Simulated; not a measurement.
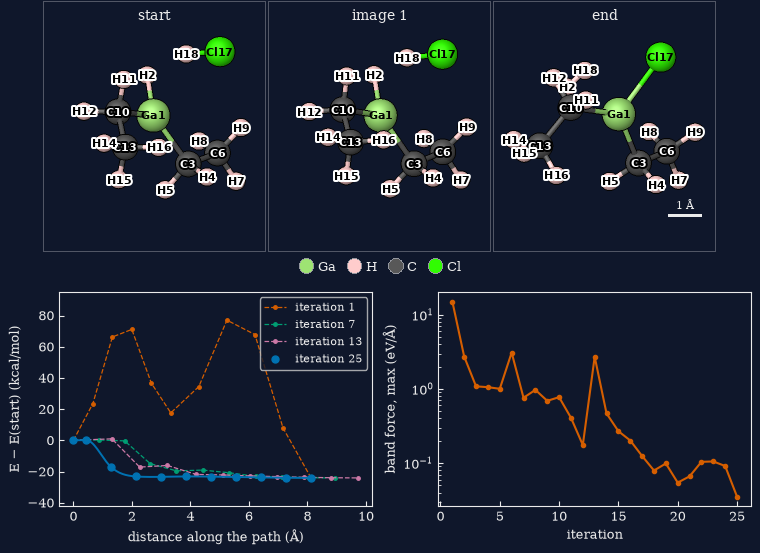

NEB run on C4H12ClGa. Images are numbered from 0 (start) to 10 (end). The plot follows the band through its iterations. The picture is a ball-and-stick view, seen from a free direction.

Level of theory: RKS PBE/def2-SVP. Settings: 9 movable images; climbing image; force threshold 0.05 eV/Å; iteration limit 48; starting path through a guess of the saddle point.

**Did the band converge, and can the barrier be trusted?**

The run is converged, with reservations. The band converged in 25 iterations. The largest component of the band force went from 15 to 0.035 eV/Å. The climbing image converged on the top of the path. Its vibrational analysis gives one imaginary mode (148i cm⁻¹), as a transition state must have. So low a barrier is close to what the force threshold can resolve. The first iteration put the highest image at 77.0 kcal/mol. Forward barrier 0.1 kcal/mol, backward barrier 24.2 kcal/mol, with image 1 at the top; the reaction energy is −24.1 kcal/mol.

Wall-clock times: PBE/def2-SVP vibrational analysis, 3.6 min; PBE/def2-SVP path search (18 atoms), 14 min. They ran on 4 threads of Intel Xeon Platinum 8259CL (Skylake/Cascade Lake). This isn't a like-for-like benchmark. The hosts were shared with other jobs. The program was a development build.
